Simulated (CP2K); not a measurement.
# GFN1-xTB run of C3H6ClF (SMILES CC(F)CCl)

What is the energy change on altering one bond length of C3H6ClF at GFN1-xTB? 

The calculation is run with CP2K 2026.2.

4 further runs of the same task are left out: 1 that didn't finish, 3 set aside as unsound or not needed.

## 1. The structure to begin with

C3H6ClF: 11 atoms, total charge 0, spin state singlet. As SMILES, `CC(F)CCl`. Geometry: relaxed at GFN2-xTB. This is one conformer, not always the lowest.

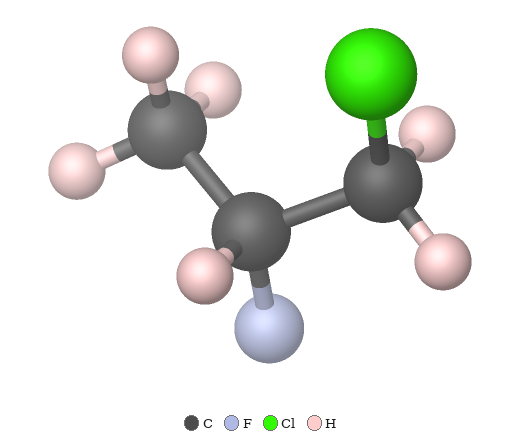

The structure, seen from a chosen angle (carbon dark grey, fluorine light blue, chlorine green, hydrogen pink).

## 2. Energy and forces at GFN1-xTB

molecule.xyz reads:

```xyz
11

C     -1.041780    -0.525290     0.574090
C      0.314810     0.152410     0.509050
F      1.246050    -0.630730     1.171690
C      0.828420     0.335740    -0.916250
Cl    -0.176380     1.516980    -1.779470
H     -1.330910    -0.672380     1.611270
H     -0.998480    -1.493640     0.081130
H     -1.783440     0.095880     0.080910
H      0.303360     1.114590     1.037170
H      1.851530     0.712610    -0.904890
H      0.786830    -0.606170    -1.464710
```

calc.inp reads:

```
&FORCE_EVAL
   METHOD Quickstep
   &DFT
      # Quickstep
      &QS
         METHOD XTB
         EPS_DEFAULT 1.0E-10
         &XTB
            GFN_TYPE 1
            CHECK_ATOMIC_CHARGES F
         &END XTB
      &END QS
      # no periodic images
      &POISSON
         PERIODIC NONE
         POISSON_SOLVER ANALYTIC
      &END POISSON
      # self-consistent field
      &SCF
         SCF_GUESS ATOMIC
         EPS_SCF 1.0E-07
         MAX_SCF 40
         &OT
            MINIMIZER DIIS
            PRECONDITIONER FULL_SINGLE_INVERSE
         &END OT
         &OUTER_SCF
            EPS_SCF 1.0E-07
            MAX_SCF 5
         &END OUTER_SCF
      &END SCF
      &PRINT
         &MOMENTS
            PERIODIC F
            REFERENCE COM
            MAX_MOMENT 1
         &END MOMENTS
         &MO_CUBES
            NLUMO 5
            NHOMO -1
            WRITE_CUBE F
         &END MO_CUBES
         &HIRSHFELD OFF
         &END HIRSHFELD
      &END PRINT
   &END DFT
   &SUBSYS
      &CELL
         ABC 15.6 15 15.4
         PERIODIC NONE
      &END CELL
      &TOPOLOGY
         COORD_FILE_NAME molecule.xyz
         COORD_FILE_FORMAT XYZ
         &CENTER_COORDINATES
         &END CENTER_COORDINATES
      &END TOPOLOGY
   &END SUBSYS
   &PRINT
      &FORCES ON
      &END FORCES
   &END PRINT
&END FORCE_EVAL
&GLOBAL
   PROJECT_NAME calc
   RUN_TYPE ENERGY_FORCE
   PRINT_LEVEL MEDIUM
&END GLOBAL
```

Started as:

```console
OMP_NUM_THREADS=1 cp2k.psmp calc.inp > calc.out
```

The program printed:

```text
CP2K| version string:                                       CP2K version 2026.2
 CP2K| Input file name                                                  calc.inp

 GLOBAL| Basis set file name                                           BASIS_SET
 GLOBAL| Potential file name                                           POTENTIAL
 GLOBAL| Coordinate file name                                       molecule.xyz
 GLOBAL| Method name                                                        CP2K
 GLOBAL| Project name                                                       calc
 GLOBAL| Run type                                                   ENERGY_FORCE
 GLOBAL| FFT library                                                       FFTW3
 GLOBAL| Diagonalization library                                       ScaLAPACK
 GLOBAL| Global print level                                               MEDIUM
 GLOBAL| Total number of message passing processes                             1
 GLOBAL| Number of threads for this process                                    1
 GLOBAL| CPU model name                          AMD EPYC 9R45 96-Core Processor

 CELL| Volume [angstrom^3]:                                          3603.600000
 CELL| Vector a [angstrom]:      15.600     0.000     0.000   |a| =    15.600000
 CELL| Vector b [angstrom]:       0.000    15.000     0.000   |b| =    15.000000
 CELL| Vector c [angstrom]:       0.000     0.000    15.400   |c| =    15.400000
 CELL| Angle (b,c), alpha [degree]:                                    90.000000
 CELL| Angle (a,c), beta  [degree]:                                    90.000000
 CELL| Angle (a,b), gamma [degree]:                                    90.000000
 CELL| Numerically orthorhombic:                                             YES
 CELL| Periodicity                                                          NONE

 GENERATE|  Preliminary Number of Bonds generated:                             0
 GENERATE|  Achieved consistency in connectivity generation.

 xTB| Parameter file                                             xTB1_parameters
 xTB| Basis expansion STO-NG                                                   6
 xTB| Basis expansion STO-NG for Hydrogen                                      4
 xTB| Repulsive pair potential accuracy                               0.1000E-09
 xTB| Repulsive enhancement factor                                      0.000000
 xTB| Halogen interaction potential                                            T
 xTB| Halogen interaction potential cutoff radius                         20.000
 xTB| Nonbonded interactions                                                   F
 xTB| vdW potential type:                                              DFTD3(BJ)
 xTB| D3 Dispersion: Parameter                                         dftd3.dat
 xTB| Huckel constants ks kp kd                        1.850     2.250     2.000
 xTB| Huckel constants ksp k2sh                                  2.080     2.850
 xTB| Mataga-Nishimoto exponent                                            2.000
 xTB| Repulsion potential exponent                                         1.500
 xTB| Coordination number scaling kcn(s) kcn(p) kc     0.006    -0.003    -0.005
 xTB| Electronegativity scaling                                           -0.007
 xTB| Halogen potential scaling kxr kx2                          1.300     0.440
 xTB| SCC mixer:                                                       AUTO
 xTB| tblite accuracy:                                                 1.000E+00
 xTB| tblite SCC mixer damping:                                            0.400
 xTB| tblite SCC mixer iterations:                                           250
 xTB| tblite SCC mixer memory:                                               250
 xTB| tblite SCC mixer solver:                                         GVD
 xTB| tblite SCC mixer omega0:                                         1.000E-02
 xTB| tblite SCC mixer min weight:                                     1.000E+00
 xTB| tblite SCC mixer max weight:                                     1.000E+05
 xTB| tblite SCC mixer weight factor:                                  1.000E-02

 vdW POTENTIAL|                                                   Pair Potential
 vdW POTENTIAL|          DFT-D3 (Version 3.1)
 vdW POTENTIAL|          Potential Form: S. Grimme et al, JCP 132: 154104 (2010)
 vdW POTENTIAL|          BJ Damping: S. Grimme et al, JCC 32: 1456 (2011)
 vdW POTENTIAL|          Cutoff Radius [Bohr]:                             15.00
 vdW POTENTIAL|          s6 Scaling Factor:                               1.0000
 vdW POTENTIAL|          a1 Damping Factor:                               0.6300
 vdW POTENTIAL|          s8 Scaling Factor:                               2.4000
 vdW POTENTIAL|          a2 Damping Factor:                               5.0000
 vdW POTENTIAL|          Cutoff for CN calculation:                   0.1000E-05

 ATOMIC KIND INFORMATION

  1. Atomic kind: C                                     Number of atoms:       3

     Orbital Basis Set                                             Carbon_STO-6G

       Number of orbital shell sets:                                           2
       Number of orbital shells:                                               2
       Number of primitive Cartesian functions:                               12
       Number of Cartesian basis functions:                                    4
       Number of spherical basis functions:                                    4
       Norm type:                                                              2

[... 115 lines left out ...]
 SCF WAVEFUNCTION OPTIMIZATION

  ----------------------------------- OT ---------------------------------------
  Minimizer      : DIIS                : direct inversion
                                         in the iterative subspace
                                         using   7 DIIS vectors
                                         safer DIIS on
  Preconditioner : FULL_SINGLE_INVERSE : inversion of
                                         H + eS - 2*(Sc)(c^T*H*c+const)(Sc)^T
  Precond_solver : DEFAULT
  stepsize       :    0.08000000                  energy_gap     :    0.08000000
  eps_taylor     :   0.10000E-15                  max_taylor     :             4
  ----------------------------------- OT ---------------------------------------

  Step     Update method      Time    Convergence         Total energy    Change
  ------------------------------------------------------------------------------
     1 OT DIIS     0.80E-01    0.0     0.04557742       -18.9295377498 -1.89E+01
     2 OT DIIS     0.80E-01    0.0     0.00781242       -18.9782374795 -4.87E-02
     3 OT DIIS     0.80E-01    0.0     0.00313169       -18.9800985967 -1.86E-03
[... 9 lines of this table left out ...]
    13 OT DIIS     0.80E-01    0.0     0.00000007       -18.9805926696 -2.28E-12

  *** SCF run converged in    13 steps ***

  Core Hamiltonian energy:                                    -19.13961762251799
  Repulsive potential energy:                                   0.13772322938162
  Electronic energy:                                            0.02593387197962
  DFTB3 3rd order energy:                                      -0.00111135372479
  Dispersion energy:                                           -0.00352079467370
  Correction for halogen bonding:                               0.00000000000000

  Total energy:                                               -18.98059266955523

  outer SCF iter =    1 RMS gradient =   0.71E-07 energy =        -18.9805926696
  outer SCF loop converged in   1 iterations or   13 steps

 MULLIKEN POPULATION ANALYSIS

  # Atom   Element   Kind        Atomic population                    Net charge
       1     C          1                 4.105942                     -0.105942
       2     C          1                 3.774419                      0.225581
       4     C          1                 3.951609                      0.048391
[... 7 lines of this table left out ...]
      11     H          4                 0.953644                      0.046356
 # Total charge                          32.000000                     -0.000000

 TB_DIPOLE| Dipole type                                             non-periodic
 TB_DIPOLE| Ref. Point [Bohr]      15.01728860      14.94366991      13.95850746
 TB_DIPOLE| Moment [a.u.]          -0.31782907       0.02803326      -0.12087938
 TB_DIPOLE| Moment [Debye]         -0.80784084       0.07125344      -0.30724470
 TB_DIPOLE| Derivative [a.u.]       0.00000000       0.00000000       0.00000000

 -------------------------------------------------------------------------------
 ----                             MULTIGRID INFO                            ----
 -------------------------------------------------------------------------------
 total grid count     :          3422              cutoff [a.u.]            1.00

 PW_GRID| Information for grid number                                          2
 PW_GRID| Cutoff [a.u.]                                                      1.0
 PW_GRID| spherical cutoff:                                                   NO
 PW_GRID|   Bounds   1             -7       7                Points:          15
 PW_GRID|   Bounds   2             -7       7                Points:          15
 PW_GRID|   Bounds   3             -7       7                Points:          15
 PW_GRID| Volume element (a.u.^3)   7.205         Volume (a.u.^3)     24318.2985
 PW_GRID| Grid span                                                    FULLSPACE

 POISSON| Solver                                                        ANALYTIC
 POISSON| Periodicity                                                       NONE

  Eigenvalues of the occupied subspace spin            1
 ---------------------------------------------
      -0.91792569     -0.84629820     -0.68634867     -0.66164583
      -0.63359824     -0.59853696     -0.58393165     -0.57500537
      -0.55274187     -0.53820055     -0.52968272     -0.52727630
      -0.50224100     -0.48983559     -0.46343096     -0.46179029
 Fermi Energy [eV] :  -12.565953

 ENERGY| Total FORCE_EVAL ( QS ) energy [hartree]            -18.980592669555598

 FORCES| Atomic forces [hartree/bohr]
 FORCES|   Atom     x               y               z               |f|
 FORCES|      1  2.94275158E-03 -1.18416322E-03  1.03148194E-03   3.33556358E-03
 FORCES|      2  3.51092295E-03  3.48828592E-04  5.68639839E-04   3.57373931E-03
 FORCES|      3 -4.71430265E-03  1.84345487E-03 -3.83377517E-03   6.34986672E-03
[... 8 lines of this table left out ...]
 FORCES| Sum    -1.81712284E-16  2.58636428E-16 -5.98479599E-17
 FORCES| Total atomic force                                       3.21704732E-16

 MEMORY| Estimated peak process memory [MiB]                                 204

 -------------------------------------------------------------------------------
 ----                             MULTIGRID INFO                            ----
 -------------------------------------------------------------------------------
 total grid count     :         12937              cutoff [a.u.]            1.00

 -------------------------------------------------------------------------------
 -                                                                             -
 -                                T I M I N G                                  -
 -                                                                             -
 -------------------------------------------------------------------------------
 SUBROUTINE                       CALLS  ASD         SELF TIME        TOTAL TIME
                                MAXIMUM       AVERAGE  MAXIMUM  AVERAGE  MAXIMUM
 CP2K                                 1  1.0    0.006    0.006    0.186    0.186
 qs_forces                            1  2.0    0.000    0.000    0.121    0.121
 qs_energies                          1  3.0    0.000    0.000    0.118    0.118
 scf_env_do_scf                       1  4.0    0.000    0.000    0.102    0.102
 scf_env_do_scf_inner_loop           13  5.0    0.001    0.001    0.092    0.092
 qs_scf_new_mos                      13  6.0    0.000    0.000    0.084    0.084
 qs_scf_loop_do_ot                   13  7.0    0.000    0.000    0.084    0.084
 ot_scf_mini                         13  8.0    0.000    0.000    0.080    0.080
 dbcsr_multiply_generic             305 11.0    0.005    0.005    0.074    0.074
 qs_init_subsys                       1  2.0    0.002    0.002    0.057    0.057
 ot_mini                             13  9.0    0.000    0.000    0.051    0.051
 qs_dispersion_pairpot_init           1  3.0    0.048    0.048    0.048    0.048
 qs_ot_get_derivative                13 10.0    0.000    0.000    0.043    0.043
 make_m2s                           610 12.0    0.002    0.002    0.037    0.037
 qs_ot_get_derivative_diag           10 11.0    0.000    0.000    0.025    0.025
 -------------------------------------------------------------------------------

 -------------------------------------------------------------------------------
```

Wall time 1.1 s (1 thread of AMD EPYC 9R45 (Zen 5), shared host); peak memory 0.2 GiB.

(Part 1 of 2 ends here.)
